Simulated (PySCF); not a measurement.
Si2NH5OF: geometry relaxation

Si2NH5OF, multiplicity 2, SMILES O[Si](F)N[SiH3], computed with PBE0-D3(BJ)/def2-SVP geometry optimisation, gas phase (PySCF 2.14.0).

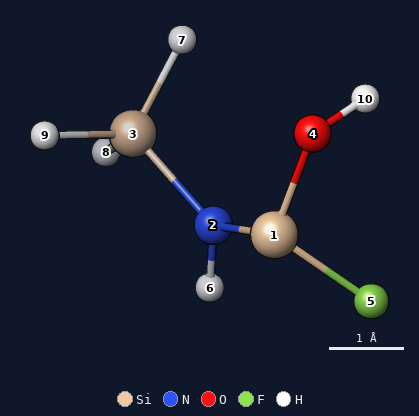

The input geometry (ball-and-stick view, seen at a tilt; atoms are numbered from 1 in the order of the input).

## Input
```
{"job": {"xc": "PBE0", "basis": "def2-SVP", "d3": "d3bj", "grid": 2, "kind": "geom", "shake": 0.01}, "charge": 0, "multiplicity": 2}
Si    -1.148865     0.919366     0.549404
N     -0.035407     0.440331    -0.655843
Si     1.455240    -0.376125    -0.382815
O     -1.328516    -0.135262     1.718567
F     -2.577858     0.990423    -0.292954
H     -0.141590     0.907562    -1.546715
H      1.184349    -1.588718     0.385626
H      2.001660    -0.673708    -1.714712
H      2.396884     0.483977     0.398385
H     -1.764345    -0.993429     1.542533
```

The first line tells a small driver script what to run in PySCF; the rest is the geometry in Å.

Run as:
```bash
OMP_NUM_THREADS=1 python <driver script> task.json out
```

## Output
```
step   0  E = -811.06059741  max force = 0.044576
step   1  E = -811.06653574  max force = 0.012939
step   2  E = -811.06721918  max force = 0.002525
step   3  E = -811.06738507  max force = 0.001385
step   4  E = -811.06742917  max force = 0.001187
step   5  E = -811.06758983  max force = 0.002458
step   6  E = -811.06752025  max force = 0.004690
step   7  E = -811.06774425  max force = 0.002153
step   8  E = -811.06782601  max force = 0.001304
step   9  E = -811.06815774  max force = 0.002807
step  10  E = -811.06835825  max force = 0.003903
step  11  E = -811.06852143  max force = 0.007268
step  12  E = -811.06920259  max force = 0.003706
step  13  E = -811.06975159  max force = 0.003479
step  14  E = -811.07003406  max force = 0.001637
step  15  E = -811.07016481  max force = 0.001634
step  16  E = -811.07027639  max force = 0.000880
step  17  E = -811.07040346  max force = 0.001504
step  18  E = -811.07043273  max force = 0.000918
step  19  E = -811.07044123  max force = 0.000268
optimisation converged
```

## Trajectory as extended XYZ (Å, eV, eV/Å), 20 frames, from step=0 to step=19
```
10
Properties=species:S:1:pos:R:3:forces:R:3 step=0 energy=-22070.08300
Si   -1.1489    0.9194    0.5494   -1.2176   1.8377  -1.9906
N    -0.0354    0.4403   -0.6558   -0.1365   0.0096  -0.0752
Si    1.4552   -0.3761   -0.3828    0.4360   0.3636   0.1214
O    -1.3285   -0.1353    1.7186   -0.3420  -2.2922   1.6576
F    -2.5779    0.9904   -0.2929    0.4906   0.1727   0.3898
H    -0.1416    0.9076   -1.5467   -0.0668   0.1249  -0.2140
H     1.1844   -1.5887    0.3856    0.0191  -0.5617   0.2900
H     2.0017   -0.6737   -1.7147    0.3028  -0.1636  -0.3058
H     2.3969    0.4840    0.3984    0.1779  -0.1101  -0.0157
H    -1.7644   -0.9934    1.5425    0.3364   0.6191   0.1424
10
Properties=species:S:1:pos:R:3:forces:R:3 step=1 energy=-22070.24459
Si   -1.3438    0.9464    0.4303    0.6653   0.0277   0.4392
N    -0.0393    0.4740   -0.6051   -0.1003   0.1798  -0.2627
Si    1.4719   -0.3413   -0.2687    0.0569  -0.1297  -0.0164
O    -1.4543   -0.1752    1.6336   -0.0487   0.3713   0.2447
F    -2.6775    1.0206   -0.4750   -0.4206  -0.0800  -0.3375
H    -0.0660    0.9450   -1.5090    0.0633  -0.0366  -0.0089
H     1.2193   -1.6065    0.4848   -0.0272   0.0452   0.0060
H     2.1011   -0.6738   -1.5861   -0.0569   0.0348   0.0476
H     2.4557    0.4726    0.5115   -0.0635   0.0253   0.0203
H    -1.6255   -1.0846    1.3933   -0.0684  -0.4378  -0.1322
10
Properties=species:S:1:pos:R:3:forces:R:3 step=2 energy=-22070.26319
Si   -1.2957    0.9468    0.4338    0.0580   0.0450  -0.0374
N    -0.0461    0.4983   -0.6774   -0.0597   0.0856   0.0213
Si    1.4298   -0.3401   -0.2599    0.1298  -0.0832  -0.0828
O    -1.3687   -0.1926    1.6268   -0.0182  -0.0248   0.0642
F    -2.6713    0.9996   -0.4332   -0.1262  -0.0109  -0.0451
H    -0.0588    0.9751   -1.5782    0.0178  -0.0454   0.0737
H     1.1090   -1.5837    0.5003   -0.0008   0.0082  -0.0070
H     2.1123   -0.6961   -1.5394    0.0052  -0.0002   0.0069
H     2.3731    0.4775    0.5633   -0.0136   0.0012   0.0251
H    -1.5419   -1.1078    1.3736    0.0077   0.0246  -0.0189
10
Properties=species:S:1:pos:R:3:forces:R:3 step=3 energy=-22070.26770
Si   -1.3151    0.9507    0.4275    0.0140  -0.0126  -0.0712
N    -0.0391    0.4994   -0.6536   -0.0182   0.0454   0.0310
Si    1.4449   -0.3456   -0.2676    0.0056  -0.0127   0.0035
O    -1.4018   -0.1656    1.6424   -0.0086  -0.0618   0.0168
F    -2.6798    0.9681   -0.4664    0.0083  -0.0099   0.0271
H    -0.0481    0.9759   -1.5528   -0.0030  -0.0023  -0.0143
H     1.1311   -1.6031    0.4708   -0.0012  -0.0126   0.0036
H     2.1184   -0.6743   -1.5584   -0.0021   0.0042  -0.0037
H     2.3883    0.4594    0.5681   -0.0047  -0.0058   0.0110
H    -1.5571   -1.0877    1.3998    0.0099   0.0682  -0.0038
10
Properties=species:S:1:pos:R:3:forces:R:3 step=4 energy=-22070.26890
Si   -1.3168    0.9532    0.4202   -0.0165   0.0106  -0.0610
N    -0.0380    0.5051   -0.6573    0.0097   0.0262   0.0265
Si    1.4408   -0.3486   -0.2663   -0.0158  -0.0054   0.0079
O    -1.3936   -0.1542    1.6444    0.0124  -0.0099   0.0188
F    -2.6847    0.9509   -0.4695    0.0181  -0.0066   0.0278
H    -0.0433    0.9819   -1.5564   -0.0011  -0.0061  -0.0122
H     1.1166   -1.6120    0.4586    0.0016  -0.0088  -0.0037
H     2.1232   -0.6674   -1.5548   -0.0001   0.0037  -0.0014
H     2.3780    0.4456    0.5865   -0.0048  -0.0068   0.0058
H    -1.5405   -1.0773    1.4044   -0.0035   0.0032  -0.0084
10
Properties=species:S:1:pos:R:3:forces:R:3 step=5 energy=-22070.27327
Si   -1.3252    0.9722    0.3774   -0.1132   0.0651   0.0067
N    -0.0307    0.5374   -0.6794    0.1014  -0.0313   0.0017
Si    1.4114   -0.3681   -0.2569   -0.0767   0.0255   0.0151
O    -1.3391   -0.0849    1.6504    0.0691   0.0945  -0.0137
F    -2.7077    0.8584   -0.4830    0.0148   0.0052   0.0110
H    -0.0126    1.0122   -1.5791    0.0107  -0.0230  -0.0045
H     1.0297   -1.6633    0.3825    0.0111  -0.0029  -0.0244
H     2.1515   -0.6302   -1.5256    0.0125  -0.0011   0.0054
H     2.3081    0.3604    0.6915    0.0030  -0.0055  -0.0076
H    -1.4438   -1.0170    1.4318   -0.0326  -0.1264   0.0105
10
Properties=species:S:1:pos:R:3:forces:R:3 step=6 energy=-22070.27138
Si   -1.3454    1.0002    0.2889   -0.1950   0.1429   0.1026
N    -0.0122    0.5948   -0.7218    0.1678  -0.0906  -0.0108
Si    1.3501   -0.4060   -0.2403   -0.1080   0.0793  -0.0074
O    -1.2340    0.0665    1.6562    0.0843   0.1448  -0.1224
F    -2.7371    0.6657   -0.4978    0.0586  -0.0022   0.0033
H     0.0554    1.0638   -1.6213    0.0134  -0.0432   0.0009
H     0.8767   -1.7549    0.2027    0.0097   0.0132  -0.0279
H     2.2204   -0.5525   -1.4426    0.0256  -0.0119   0.0130
H     2.1361    0.1816    0.8853    0.0131   0.0089  -0.0282
H    -1.2684   -0.8820    1.5004   -0.0695  -0.2412   0.0769
10
Properties=species:S:1:pos:R:3:forces:R:3 step=7 energy=-22070.27748
Si   -1.3358    0.9904    0.3308   -0.0974   0.0457   0.0582
N    -0.0194    0.5667   -0.7011    0.0889  -0.0262  -0.0127
Si    1.3824   -0.3862   -0.2474   -0.0733   0.0201   0.0170
O    -1.2845   -0.0090    1.6519    0.0769   0.0894  -0.0635
F    -2.7250    0.7622   -0.4944    0.0071   0.0032  -0.0086
H     0.0249    1.0343   -1.6033    0.0093  -0.0263   0.0018
H     0.9528   -1.7135    0.2905    0.0144   0.0035  -0.0234
H     2.1910   -0.5873   -1.4851    0.0132  -0.0006   0.0074
H     2.2274    0.2716    0.7940    0.0062   0.0019  -0.0093
H    -1.3720   -0.9519    1.4738   -0.0454  -0.1107   0.0331
10
Properties=species:S:1:pos:R:3:forces:R:3 step=8 energy=-22070.27970
Si   -1.3358    0.9922    0.3237   -0.0513   0.0251   0.0497
N    -0.0162    0.5677   -0.7055    0.0419  -0.0068  -0.0066
Si    1.3808   -0.3871   -0.2452   -0.0396   0.0015   0.0151
O    -1.2762   -0.0014    1.6486    0.0671   0.0536  -0.0526
F    -2.7260    0.7543   -0.4961   -0.0018  -0.0022  -0.0170
H     0.0319    1.0310   -1.6095    0.0052  -0.0185   0.0008
H     0.9511   -1.7203    0.2773    0.0104   0.0033  -0.0162
H     2.2020   -0.5788   -1.4763    0.0085   0.0025   0.0048
H     2.2174    0.2649    0.8065    0.0016   0.0020  -0.0035
H    -1.3874   -0.9454    1.4862   -0.0419  -0.0604   0.0255
10
Properties=species:S:1:pos:R:3:forces:R:3 step=9 energy=-22070.28873
Si   -1.3367    1.0031    0.2593    0.1059  -0.0260  -0.0159
N     0.0096    0.5843   -0.7419   -0.1352   0.0517   0.0306
Si    1.3603   -0.4033   -0.2300    0.1203  -0.0533   0.0096
O    -1.2059    0.0748    1.6256    0.0247  -0.1169   0.0248
F    -2.7276    0.6539   -0.5158   -0.0292  -0.0327  -0.0367
H     0.0918    1.0244   -1.6537   -0.0208   0.0242  -0.0070
H     0.9196   -1.7808    0.1445   -0.0177  -0.0017   0.0181
H     2.2902   -0.5012   -1.3947   -0.0118   0.0109  -0.0071
H     2.1034    0.1784    0.9264   -0.0161  -0.0006   0.0151
H    -1.4630   -0.8563    1.5900   -0.0201   0.1444  -0.0316
10
Properties=species:S:1:pos:R:3:forces:R:3 step=10 energy=-22070.29418
Si   -1.3369    1.0022    0.2099    0.1231  -0.0240  -0.0651
N     0.0309    0.5961   -0.7656   -0.1671   0.0554   0.0499
Si    1.3499   -0.4164   -0.2209    0.1764  -0.0614   0.0061
O    -1.1594    0.1233    1.6032    0.0154  -0.1714   0.0845
F    -2.7191    0.5639   -0.5355   -0.0431  -0.0472  -0.0261
H     0.1361    1.0256   -1.6795   -0.0306   0.0448  -0.0040
H     0.9096   -1.8204    0.0366   -0.0318  -0.0038   0.0305
H     2.3570   -0.4373   -1.3245   -0.0172   0.0085  -0.0130
H     2.0084    0.1049    1.0118   -0.0183  -0.0017   0.0144
H    -1.5349   -0.7648    1.6743   -0.0067   0.2007  -0.0772
10
Properties=species:S:1:pos:R:3:forces:R:3 step=11 energy=-22070.29862
Si   -1.3533    0.9527    0.0579   -0.0070  -0.0005  -0.1210
N     0.0948    0.6221   -0.8152   -0.1825  -0.0436   0.1899
Si    1.3272   -0.4629   -0.2016    0.3737  -0.0038  -0.0363
O    -1.0780    0.2065    1.5109   -0.0052  -0.1934   0.1920
F    -2.6712    0.2636   -0.6172   -0.0384  -0.0156  -0.0186
H     0.2697    1.0506   -1.7176   -0.0660   0.0737   0.0143
H     0.9630   -1.9062   -0.3238   -0.0867  -0.0142   0.0438
H     2.5379   -0.2321   -1.0500   -0.0180  -0.0208  -0.0293
H     1.6827   -0.1672    1.2132   -0.0072  -0.0078  -0.0076
H    -1.7311   -0.3500    1.9534    0.0373   0.2261  -0.2274
10
Properties=species:S:1:pos:R:3:forces:R:3 step=12 energy=-22070.31716
Si   -1.3504    0.9588    0.1104   -0.0045  -0.0250  -0.1590
N     0.0773    0.5877   -0.7787   -0.0614   0.0214   0.0533
Si    1.3761   -0.4444   -0.2076    0.1429  -0.0134  -0.0506
O    -1.1412    0.1489    1.5377    0.0619  -0.1788   0.1906
F    -2.6878    0.3771   -0.6261   -0.0372  -0.0161   0.0177
H     0.2173    1.0194   -1.6869   -0.0300   0.0592   0.0258
H     0.9980   -1.8889   -0.1873   -0.0413  -0.0094   0.0460
H     2.4981   -0.2752   -1.1820   -0.0197  -0.0075  -0.0099
H     1.8610   -0.0506    1.1442   -0.0193  -0.0010   0.0252
H    -1.8067   -0.4556    1.8861    0.0085   0.1705  -0.1391
10
Properties=species:S:1:pos:R:3:forces:R:3 step=13 energy=-22070.33210
Si   -1.3695    0.9128    0.0590   -0.0869  -0.0338  -0.1087
N     0.0969    0.5641   -0.7650    0.0242   0.0117  -0.0147
Si    1.4069   -0.4626   -0.1993    0.0485   0.0412  -0.0586
O    -1.1795    0.1105    1.4919    0.1099  -0.1239   0.1789
F    -2.6802    0.3001   -0.7048    0.0213   0.0199   0.0044
H     0.2511    1.0165   -1.6611   -0.0138   0.0313   0.0198
H     1.0768   -1.9164   -0.2848   -0.0308  -0.0110   0.0425
H     2.5627   -0.1932   -1.1097   -0.0204  -0.0144  -0.0046
H     1.8101   -0.1344    1.1955   -0.0172  -0.0032   0.0261
H    -1.9337   -0.2202    1.9880   -0.0347   0.0821  -0.0851
10
Properties=species:S:1:pos:R:3:forces:R:3 step=14 energy=-22070.33979
Si   -1.3756    0.8751    0.0434   -0.0842   0.0403  -0.0361
N     0.1065    0.5505   -0.7571    0.0378   0.0105  -0.0588
Si    1.4276   -0.4645   -0.1937   -0.0646   0.0154   0.0146
O    -1.2052    0.0432    1.4643    0.0796  -0.0741   0.0581
F    -2.6790    0.2952   -0.7588    0.0680   0.0073   0.0056
H     0.2582    1.0257   -1.6414    0.0188   0.0034  -0.0119
H     1.0945   -1.9183   -0.2749    0.0064  -0.0048   0.0183
H     2.5846   -0.1870   -1.0976   -0.0087  -0.0046  -0.0058
H     1.8070   -0.1385    1.2101    0.0130   0.0020  -0.0086
H    -1.9770   -0.1042    2.0155   -0.0661   0.0047   0.0244
10
Properties=species:S:1:pos:R:3:forces:R:3 step=15 energy=-22070.34334
Si   -1.3616    0.8769    0.0733   -0.0367   0.0670  -0.0510
N     0.1042    0.5528   -0.7591    0.0113   0.0058  -0.0089
Si    1.4333   -0.4499   -0.1945   -0.0840  -0.0213   0.0436
O    -1.2015   -0.0113    1.4644    0.0326  -0.0431  -0.0256
F    -2.6755    0.3582   -0.7510    0.0370  -0.0122   0.0156
H     0.2408    1.0310   -1.6442    0.0332   0.0041  -0.0052
H     1.0701   -1.8985   -0.1732    0.0170   0.0029  -0.0028
H     2.5560   -0.2440   -1.1574    0.0025   0.0037  -0.0069
H     1.8719   -0.0561    1.1756    0.0246   0.0068  -0.0212
H    -1.9962   -0.1820    1.9759   -0.0375  -0.0137   0.0626
10
Properties=species:S:1:pos:R:3:forces:R:3 step=16 energy=-22070.34638
Si   -1.3632    0.8695    0.0720   -0.0146  -0.0258  -0.0250
N     0.1061    0.5533   -0.7579   -0.0067   0.0197   0.0100
Si    1.4312   -0.4482   -0.1832   -0.0405   0.0015   0.0165
O    -1.2192   -0.0724    1.4316   -0.0141   0.0143  -0.0309
F    -2.6658    0.3838   -0.7874    0.0136   0.0212   0.0054
H     0.2487    1.0381   -1.6387    0.0330  -0.0145   0.0020
H     1.0669   -1.8951   -0.1337    0.0000   0.0029  -0.0084
H     2.5468   -0.2599   -1.1582    0.0066  -0.0032  -0.0053
H     1.8862   -0.0319    1.1747    0.0172   0.0045  -0.0093
H    -1.9961   -0.1599    1.9906    0.0056  -0.0206   0.0453
10
Properties=species:S:1:pos:R:3:forces:R:3 step=17 energy=-22070.34984
Si   -1.3681    0.8560    0.0705    0.0134  -0.0773   0.0407
N     0.1055    0.5501   -0.7564   -0.0436   0.0273   0.0195
Si    1.4235   -0.4460   -0.1601    0.0484   0.0294  -0.0286
O    -1.2660   -0.1934    1.3560   -0.0244   0.0675  -0.0413
F    -2.6572    0.4811   -0.8573   -0.0084   0.0175  -0.0079
H     0.2637    1.0440   -1.6294    0.0147  -0.0309   0.0020
H     1.0501   -1.8853   -0.0490   -0.0192  -0.0026  -0.0082
H     2.5247   -0.3035   -1.1607    0.0008  -0.0092   0.0040
H     1.9173    0.0208    1.1682   -0.0022  -0.0048   0.0088
H    -1.9520   -0.1467    2.0279    0.0206  -0.0169   0.0109
10
Properties=species:S:1:pos:R:3:forces:R:3 step=18 energy=-22070.35063
Si   -1.3726    0.8531    0.0673    0.0079  -0.0472   0.0382
N     0.1033    0.5501   -0.7559   -0.0205   0.0261   0.0067
Si    1.4210   -0.4463   -0.1589    0.0307   0.0146  -0.0180
O    -1.2734   -0.2038    1.3453   -0.0125   0.0337  -0.0119
F    -2.6590    0.4898   -0.8687    0.0005   0.0116  -0.0061
H     0.2661    1.0414   -1.6293   -0.0014  -0.0206  -0.0062
H     1.0446   -1.8856   -0.0582   -0.0083  -0.0049  -0.0004
H     2.5271   -0.3009   -1.1536   -0.0038  -0.0029   0.0017
H     1.9102    0.0137    1.1738   -0.0059  -0.0049   0.0046
H    -1.9257   -0.1345    2.0478    0.0133  -0.0056  -0.0085
10
Properties=species:S:1:pos:R:3:forces:R:3 step=19 energy=-22070.35087
Si   -1.3717    0.8536    0.0747   -0.0029  -0.0012   0.0103
N     0.0999    0.5512   -0.7562    0.0083   0.0133   0.0113
Si    1.4214   -0.4437   -0.1645    0.0037  -0.0077  -0.0047
O    -1.2675   -0.2040    1.3497    0.0033  -0.0062   0.0035
F    -2.6623    0.4966   -0.8583    0.0034   0.0029  -0.0026
H     0.2586    1.0368   -1.6334   -0.0138  -0.0070  -0.0086
H     1.0415   -1.8826   -0.0641    0.0041  -0.0019   0.0017
H     2.5254   -0.3003   -1.1615   -0.0039   0.0040  -0.0028
H     1.9136    0.0139    1.1681   -0.0056  -0.0021  -0.0015
H    -1.9173   -0.1444    2.0552    0.0034   0.0060  -0.0066
```

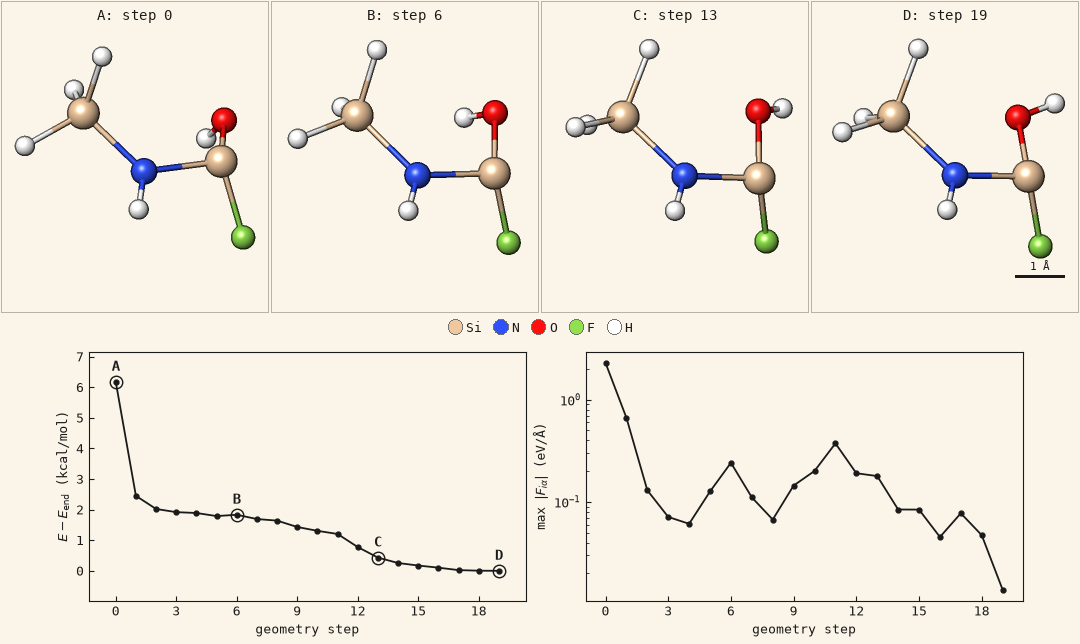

Frames of the relaxation (ball-and-stick view, seen at a tilt) above the curves, on which the letters mark them (steps are counted from 0).

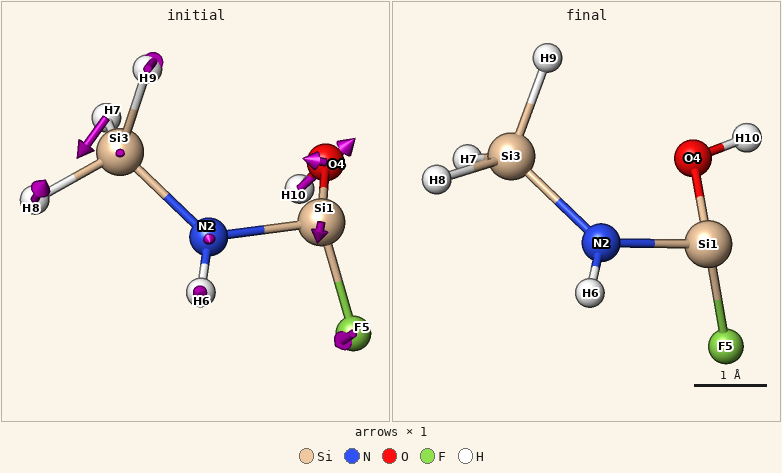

Before (left) and after (right) the relaxation, at one scale (ball-and-stick view, seen at a tilt). The pink arrows give the displacements, at true length. The largest move after the best rigid fit is that of H10, 1.16 Å. Largest moves by element: H 1.16 Å, F 0.56 Å, O 0.37 Å, Si 0.32 Å, N 0.16 Å. Among the contacts that change: Si1–O4 1.585 → 1.660 Å, N2–Si3 1.721 → 1.757 Å, Si3–H7 1.461 → 1.492 Å, Si1–F5 1.660 → 1.632 Å. Among the angles that change: N2–Si1–O4 114.0° → 101.9°, N2–Si1–F5 102.4° → 111.3°, N2–Si3–H7 108.5° → 112.2°. Over 19 geometry steps the energy falls by 6.18 kcal/mol. Largest force component: 2.3 eV/Å at the start, 0.014 eV/Å at the end. (Atoms are counted from 1 in the order of the input.)

## Results in brief

| quantity | value |
| --- | --- |
| outcome | converged |
| total energy | −811.070441 hartree |
| ⟨S²⟩ | 0.752 |
| dipole moment | 1.27 D |
| point group | C1 |
| hardware | 1 CPU thread, shared host |
| wall time | 2.3 min |
| peak memory | 0.54 GiB |

Hardware: one thread of Arm Neoverse V2. The machine was shared with other jobs.
